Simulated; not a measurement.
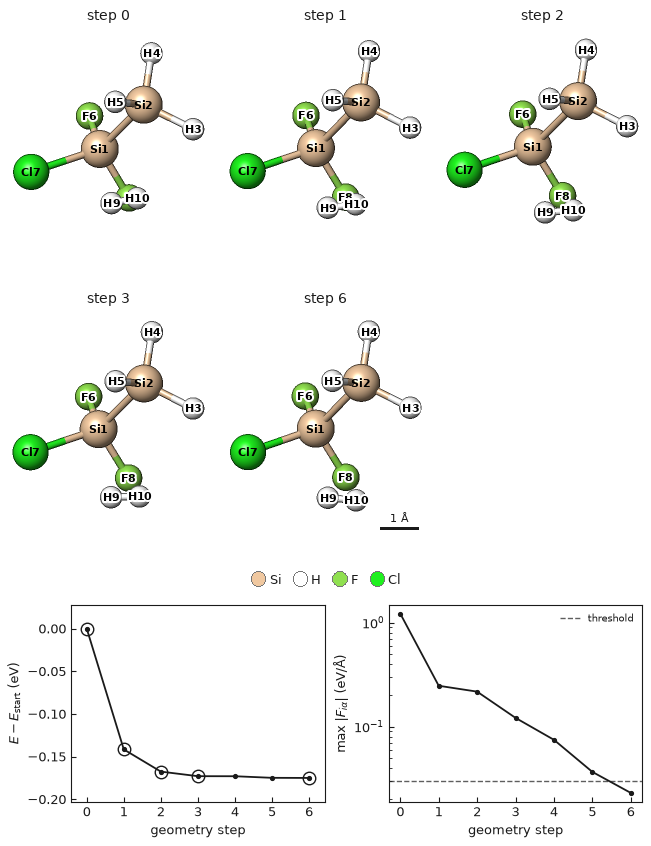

Frames of a relaxation of Si2H5ClF2, marked on the history of the run. A ball-and-stick model, seen from a free direction.

The run was meant to prepare an end point of a later path (reaction) calculation, from a guessed geometry; whether the relaxed structure still is that end point isn't judged here.

Computed with RKS PBE0/def2-SVP. Set-up: no spin polarisation; force threshold 0.03 eV/Å; at most 50 steps.

**What happens along the run?**

H10 moves most after the best rigid fit: 0.58 Å. Largest moves by element: H 0.58 Å, Si 0.16 Å, F 0.15 Å, Cl 0.12 Å. Among the contacts that change: Si1–Si2 2.256 → 2.340 Å, H9–H10 0.720 → 0.761 Å, Si1–Cl7 2.054 → 2.048 Å, Si2–H4 1.497 → 1.492 Å. The energy falls by 0.175 eV in 6 geometry steps. The largest force component goes from 1.2 to 0.023 eV/Å. The run took 28 s on 2 threads of Intel(R) Xeon(R) Platinum 8259CL CPU @ 2.50GHz (Skylake/Cascade Lake), on a shared host, peak memory 0.26 GiB. From step 0 to 1: H9 moves most (0.20 Å), energy −0.142 eV. From step 1 to 2: H atoms move most (0.19 Å), energy −0.026 eV. From step 2 to 3: H10 moves most (0.10 Å), energy −0.005 eV. From step 3 to 6: H10 moves most (0.11 Å), energy −0.002 eV.

Limits of the set-up: the start holds two separate molecules, 2.5 Å apart at their closest, whose relative position is a soft coordinate and is computed without a dispersion correction.
